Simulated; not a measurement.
# Single-point calculation, with input and output: HOF

- system: HOF (hypofluorous acid), multiplicity 3
- method: PBE/aug-cc-pVTZ, UKS

The geometry is that of the parent species in another charge or spin state. The geometry comes from this level: PBE0-D4/def2-TZVP.

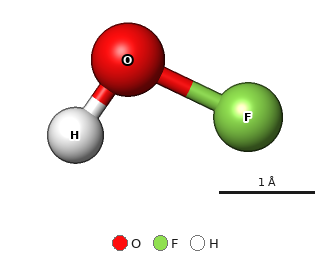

Figure 1. The structure (ball-and-stick view, seen on its broad side). Bond lengths as drawn: F–O 1.41 Å and H–O 0.97 Å.

### Input file
```yaml
crystal:
  periodic: [false, false, false]
  atoms:
    - symbol: O
      position_ang: [0.430590, -0.210340, 0.216330]
    - symbol: F
      position_ang: [-0.221910, 1.014620, -0.010980]
    - symbol: H
      position_ang: [-0.208690, -0.804280, -0.205350]
basis:
  gaussian:
    orbitals: aug-cc-pVTZ
magnetization:
  spin_polarized: true
  initial_magnetization: 2
hamiltonian:
  xc: {name: PBE}
accuracy: high
output: {orbitals: {seedname: orbitals}}
```

Machine: 1 thread of Arm Neoverse V2, 24 GiB of memory available, shared host.

Launched with:
```bash
dft run run.yaml --threads 1 --pin off --max-ram 3480MiB --events-out events.jsonl --progress --plain --runs-dir runs
```

### The program's output
```
Functional definition: PBE
  name "PBE"
  parameter kappa = 0.804
  parameter beta = 0.06672455060314922
  exchange = pbe_x(kappa = kappa, mu = beta*pi^2/3)
  correlation = pbe_c(beta = beta)
1764 factors; integrals over basis functions are off by at most 3.3e-9 eV
mean field evaluation 1: about -4767.7035 eV, gradient 2.9e1 eV
mean field evaluation 2: about -4745.7264 eV, gradient 7.4e1 eV
mean field evaluation 4: about -4770.2361 eV, gradient 9.3e0 eV
mean field evaluation 8: about -4770.4940 eV, gradient 3.6e-1 eV
mean field evaluation 16: about -4770.4945 eV, gradient 4.5e-5 eV
mean field -4770.49448148 eV, -175.3124386371 hartree, gradient 3.6e-8 eV, S^2 2.004757; 0 other end points of the search recorded, 0 dependent functions left out
reference -4770.49448604 eV, -175.3124388048 hartree; 10, 8 occupied and 105, 107 virtual orbitals, 1764 factors
Total energy: -4770.49448604 eV, -175.3124388048 hartree
```

### Results in brief

```json
{"quantity": "outcome", "value": "converged"}
{"quantity": "total energy", "value": "−175.312439 hartree"}
{"quantity": "basis functions", "value": "115"}
{"quantity": "⟨S²⟩", "value": "2.005"}
{"quantity": "SCF solution under orbital rotations", "value": "stable"}
{"quantity": "HOMO (either spin)", "value": "−3.52 eV"}
{"quantity": "LUMO (either spin)", "value": "−6.48 eV"}
{"quantity": "wall time", "value": "4.5 s"}
{"quantity": "peak memory", "value": "0.27 GiB"}
```
